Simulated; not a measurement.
# Band structures of Ti₂CO₂, Zr₂CO₂ and Hf₂CO₂

Ti₂CO₂, Zr₂CO₂ and Hf₂CO₂ in single layers of one structure, each calculated with the PBE functional. They differ in one element alone, Ti, Zr and Hf, which stand in one column of the periodic table. Each panel has its zero at its own valence-band top.

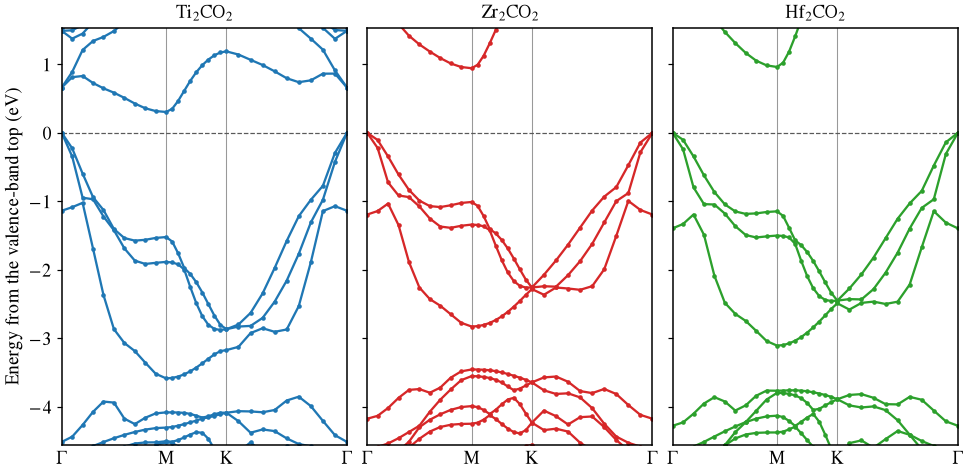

| compound | a (Å) | gap on the path (eV) | kind | valence top | conduction bottom |
| --- | --- | --- | --- | --- | --- |
| Ti₂CO₂ | 3.01 | 0.30 | indirect | Γ | M |
| Zr₂CO₂ | 3.29 | 0.94 | indirect | Γ | M |
| Hf₂CO₂ | 3.26 | 0.96 | indirect | Γ | M |

From Ti₂CO₂ to Hf₂CO₂ the gap rises at each step, from 0.30 to 0.96 eV. All three gaps are indirect on this path. Spin–orbit coupling is left out, which matters most for the heaviest of them.

Wall times of the underlying runs (SCF and bands, PBE, 5 atoms, cutoff 420 eV), on shared hosts:

| formula | k-mesh | hardware | wall time |
| --- | --- | --- | --- |
| Ti2CO2 | 9×9×1 | 1 × NVIDIA H100 80GB HBM3 (shared by up to 6 runs) with 3 threads of AMD EPYC 7R13 (Zen 3) | 13 s |
| Zr2CO2 | 6×6×1 | 4 threads of Arm Neoverse V2 | 2.5 s |
| Hf2CO2 | 6×6×1 | 4 threads of Arm Neoverse V1 | 8.3 s |
